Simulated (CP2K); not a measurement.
# Cyanoacetylene: bond lengths and angles

Cyanoacetylene (C₃HN), its geometry optimised with PBE in CP2K. Hydrogen atoms carry no label.

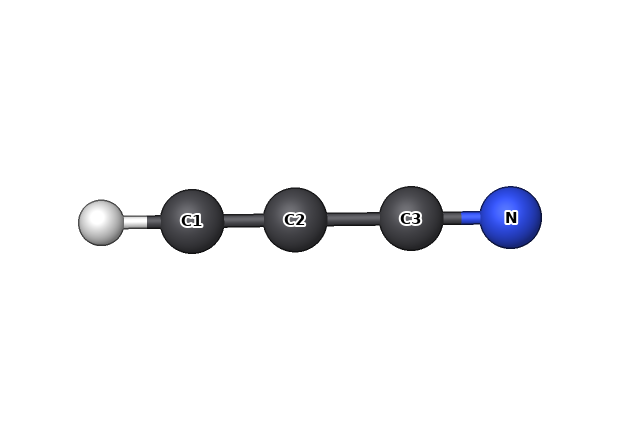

All atoms other than hydrogen lie in one plane, to within 0.01 Å. Among the bonds without hydrogen the shortest is a C–N bond with 1.172 Å, the longest a C–C bond with 1.368 Å.

```
 bond  length (Å)
C1–C2       1.215
C2–C3       1.368
 C3–N       1.172
```

```
   angle  degrees
C1–C2–C3    179.8
 C2–C3–N    179.8
```

Measured cost: 95 s on 2 threads of Arm Neoverse V2, shared host (CP2K, relaxation, PBE, C3HN, 5 atoms, basis TZV2P-MOLOPT).
